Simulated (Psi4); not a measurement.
Run report: CH$_{4}$Si, excited-state calculation (part 1 of 2)

CH$_{4}$Si, multiplicity 3, computed with CIS/6-31++G**, UHF (Psi4 1.11).

The geometry comes from this level: GFN2-xTB.

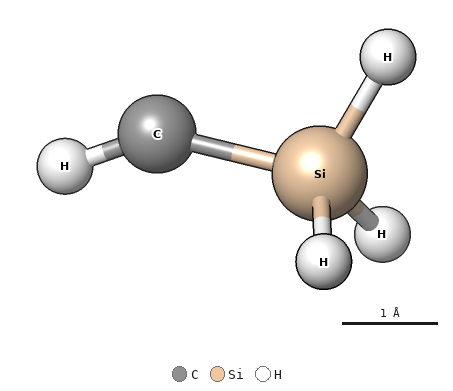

Figure 1. The input geometry (ball-and-stick view, seen at a tilt). Bond lengths as drawn: C–H 1.07 Å, C–Si 1.81 Å and H–Si 1.46 to 1.47 Å.

**Input file (ch4si.inp)**
```
memory 1600 mb

molecule system {
  0 3
  C
  Si 1 1.808452
  H 1 1.070325 2 147.93929
  H 2 1.472661 1 110.39335 3 60.28851
  H 2 1.472543 4 108.70201 1 121.21449
  H 2 1.464205 5 109.19793 4 -119.01642
  units angstrom
  symmetry c1
  no_reorient
  no_com
}

set globals {
  basis 6-31++G**
  reference uhf
  tdscf_states 10
  tdscf_tda true
}

result = energy("td-scf")
```

Launch command:
```bash
psi4 ch4si.inp ch4si.out -n 1
```

**The program's output**
```
Psi4 1.11 release

   => Loading Basis Set <=

    Name: 6-31++G**
    Role: ORBITAL
    Keyword: BASIS

         ---------------------------------------------------------
                                   SCF
                              UHF Reference
                        1 Threads,   1525 MiB Core
         ---------------------------------------------------------

  ==> Geometry <==

    Molecular point group: c1
    Full point group: C1

    Geometry (in Angstrom), charge = 0, multiplicity = 3:

       Center              X                  Y                   Z               Mass
    ------------   -----------------  -----------------  -----------------  -----------------
         C            0.000007470947    -0.012810667768    -1.287537149321    12.000000000000
         SI           0.000007470947    -0.012810667768     0.520914850679    27.976926534650
         H            0.000007470947     0.555336625741    -2.194622734314     1.007825032230
         H           -1.198877989972     0.671340205094     1.034083103477     1.007825032230
         H            1.194390265002     0.679042269233     1.033917912733     1.007825032230
         H            0.004183907434    -1.397564303494     0.996662901382     1.007825032230

  Running in c1 symmetry.

  Rotational constants: A =      2.78845  B =      0.43870  C =      0.43560 [cm^-1]
  Rotational constants: A =  83595.53067  B =  13151.76920  C =  13059.01969 [MHz]
  Nuclear repulsion =   49.989457425603803

  Charge       = 0
  Multiplicity = 3
  Electrons    = 24
  Nalpha       = 13
  Nbeta        = 11

  ==> Algorithm <==

  SCF Algorithm Type is DF.
  DIIS enabled.
  MOM disabled.
  Fractional occupation disabled.
  Guess Type is SAD.
  Energy threshold   = 1.00e-06
  Density threshold  = 1.00e-06
  Integral threshold = 1.00e-12

  ==> Primary Basis <==

  Basis Set: 6-31++G**
    Blend: 6-31++G**
    Number of shells: 34
    Number of basis functions: 66
    Number of Cartesian functions: 66
    Spherical Harmonics?: false
    Max angular momentum: 2

   => Loading Basis Set <=

    Name: (6-31++G** AUX)
    Role: JKFIT
    Keyword: DF_BASIS_SCF

  ==> Integral Setup <==

  DFHelper Memory: AOs need 0.015 GiB; user supplied 1.118 GiB.
  SCF_SUBTYPE=INCORE selected. In-core MEM_DF algorithm will be used.
  Using in-core AOs.

  ==> MemDFJK: Density-Fitted J/K Matrices <==

    J tasked:                   Yes
    K tasked:                   Yes
    wK tasked:                   No
    Memory [MiB]:              1144
    Algorithm:                 Core
    Schwarz Cutoff:           1E-12
    Mask sparsity (%):       0.1377
    Fitting Condition:        1E-10

   => Auxiliary Basis Set <=

  Basis Set: (6-31++G** AUX)
    Blend: AUG-CC-PVDZ-JKFIT
    Number of shells: 116
    Number of basis functions: 391
    Number of Cartesian functions: 391
    Spherical Harmonics?: false
    Max angular momentum: 3

  Minimum eigenvalue in the overlap matrix is 3.0894462750E-04.
  Reciprocal condition number of the overlap matrix is 3.5423569399E-05.
    Using symmetric orthogonalization.

  ==> Pre-Iterations <==

  SCF Guess: Superposition of Atomic Densities via on-the-fly atomic UHF (no occupation information).

   -------------------------
    Irrep   Nso     Nmo
   -------------------------
     A         66      66
   -------------------------
    Total      66      66
   -------------------------

  ==> Iterations <==

                           Total Energy        Delta E     RMS |[F,P]|

   @DF-UHF iter SAD:  -328.14918965213798   -3.28149e+02   0.00000e+00
   @DF-UHF iter   1:  -328.92824725898294   -7.79058e-01   3.93662e-03 ADIIS/DIIS
   @DF-UHF iter   2:  -329.00714927129650   -7.89020e-02   1.67231e-03 ADIIS/DIIS
   @DF-UHF iter   3:  -329.02036304345211   -1.32138e-02   6.35148e-04 ADIIS/DIIS
   @DF-UHF iter   4:  -329.02360728264404   -3.24424e-03   1.88161e-04 ADIIS/DIIS
   @DF-UHF iter   5:  -329.02388044913090   -2.73166e-04   8.16027e-05 DIIS
   @DF-UHF iter   6:  -329.02394383029213   -6.33812e-05   2.53788e-05 DIIS
   @DF-UHF iter   7:  -329.02395013047720   -6.30019e-06   6.85535e-06 DIIS
   @DF-UHF iter   8:  -329.02395053732761   -4.06850e-07   2.57552e-06 DIIS
   @DF-UHF iter   9:  -329.02395060406349   -6.67359e-08   7.75272e-07 DIIS
  Energy and wave function converged.

  ==> Post-Iterations <==

   @Spin Contamination Metric:   2.139186313E-02
   @S^2 Expected:                2.000000000E+00
   @S^2 Observed:                2.021391863E+00
   @S   Expected:                1.000000000E+00
   @S   Observed:                1.000000000E+00

    Orbital Energies [Eh]
    ---------------------

    Alpha Occupied:

       1A    -68.769844     2A    -11.260994     3A     -6.128196
       4A     -4.234677     5A     -4.234394     6A     -4.233929
       7A     -0.954058     8A     -0.718283     9A     -0.555053
      10A     -0.511332    11A     -0.506747    12A     -0.412758
      13A     -0.399308

    Alpha Virtual:

      14A      0.049167    15A      0.065718    16A      0.080516
      17A      0.088964    18A      0.092682    19A      0.104914
      20A      0.105372    21A      0.139831    22A      0.150147
      23A      0.157118    24A      0.208337    25A      0.218325
      26A      0.244893    27A      0.258080    28A      0.263659
      29A      0.338015    30A      0.374524    31A      0.496512
      32A      0.500096    33A      0.548270    34A      0.628990
      35A      0.781093    36A      0.798273    37A      0.873994
      38A      0.894918    39A      0.929238    40A      0.942842
      41A      1.022220    42A      1.083800    43A      1.214417
      44A      1.278096    45A      1.401495    46A      1.468611
      47A      1.477857    48A      1.804841    49A      1.896806
      50A      1.958162    51A      2.149874    52A      2.273931
      53A      2.395413    54A      2.401847    55A      2.490610
      56A      2.529861    57A      2.543267    58A      2.574320
      59A      2.806231    60A      2.809453    61A      2.959085
      62A      3.138427    63A      3.147177    64A      3.408576
      65A      3.750065    66A      4.636256

    Beta Occupied:

       1A    -68.770861     2A    -11.218190     3A     -6.129628
       4A     -4.236512     5A     -4.235622     6A     -4.235471
       7A     -0.798278     8A     -0.690683     9A     -0.509636
      10A     -0.484320    11A     -0.481996

    Beta Virtual:

      12A      0.051005    13A      0.061206    14A      0.066935
      15A      0.068378    16A      0.085765    17A      0.095636
      18A      0.097508    19A      0.110767    20A      0.111441
      21A      0.153584    22A      0.183492    23A      0.192925
      24A      0.218805    25A      0.229237    26A      0.256598
      27A      0.308551    28A      0.318156    29A      0.359745
      30A      0.393743    31A      0.498227    32A      0.502598
      33A      0.551011    34A      0.651037    35A      0.812874
      36A      0.823721    37A      0.916728    38A      0.920545
      39A      0.964346    40A      1.043592    41A      1.080526
      42A      1.109331    43A      1.242298    44A      1.323103
      45A      1.420507    46A      1.479714    47A      1.485641
      48A      1.894083    49A      2.043590    50A      2.110350
      51A      2.209314    52A      2.278989    53A      2.409331
      54A      2.411152    55A      2.508999    56A      2.538727
      57A      2.548110    58A      2.599612    59A      2.820383
      60A      2.839810    61A      2.982799    62A      3.143198
      63A      3.149870    64A      3.409305    65A      3.765510
      66A      4.692426

    Final Occupation by Irrep:
              A
    DOCC [    11 ]
    SOCC [     2 ]
    NA   [    13 ]
    NB   [    11 ]

  @DF-UHF Final Energy:  -329.02395060406349

   => Energetics <=

    Nuclear Repulsion Energy =             49.9894574256038027
    One-Electron Energy =                -553.3161225290679113
    Two-Electron Energy =                 174.3027144994005937
    Total Energy =                       -329.0239506040635433

  UHF NO Occupations:
  HONO-2 :   11  A 1.9918896
  HONO-1 :   12  A 1.0000000
  HONO-0 :   13  A 1.0000000
  LUNO+0 :   14  A 0.0081104
  LUNO+1 :   15  A 0.0017021
  LUNO+2 :   16  A 0.0005263
  LUNO+3 :   17  A 0.0003428

Computation Completed

Properties will be evaluated at   0.000000,   0.000000,   0.000000 [a0]

Properties computed using the SCF density matrix

 Multipole Moments:

 ------------------------------------------------------------------------------------
     Multipole            Electronic (a.u.)      Nuclear  (a.u.)        Total (a.u.)
 ------------------------------------------------------------------------------------

 L = 1.  Multiply by 2.5417464519 to convert [e a0] to [Debye]
 Dipole X            :          0.0004943           -0.0002777            0.0002167
 Dipole Y            :         -0.2964070            0.4761003            0.1796933
 Dipole Z            :         -0.9403190            0.8269937           -0.1133253
 Magnitude           :                                                    0.2124438

 ------------------------------------------------------------------------------------

	total time  =          0 seconds =       0.00 minutes

******************************************************************************************
**********                               WARNING                                **********
**********       The names of excited state variables changed between 1.5       **********
**********     and 1.6. For a quick solution, remove the symmetry specifier     **********
**********   from the variable name. For full details, see 'Notes on Psivars'   **********
**********                        in the documentation.                         **********
******************************************************************************************

         ---------------------------------------------------------
                         TDSCF excitation energies
         ---------------------------------------------------------

  ==> Options <==

     Residual threshold  : 1.0000e-04
     Initial guess       : denominators
     Reference           : UHF
     Solver type         : TDA (Davidson)

  ==> Requested Excitations <==

      10 singlet states with A symmetry

  ==> Seeking the lowest 10 singlet states with A symmetry

                         Generalized Davidson Solver

  ==> Options <==

    Max number of iterations        = 60
    Eigenvector tolerance           = 1.0000e-04
    Max number of expansion vectors = 2000
```

Run time: the Psi4 run behind this (6 atoms in its input) took 4.2 s on one thread of Intel Xeon Platinum 8375C (Ice Lake). The host was shared with other jobs, which can slow a run.
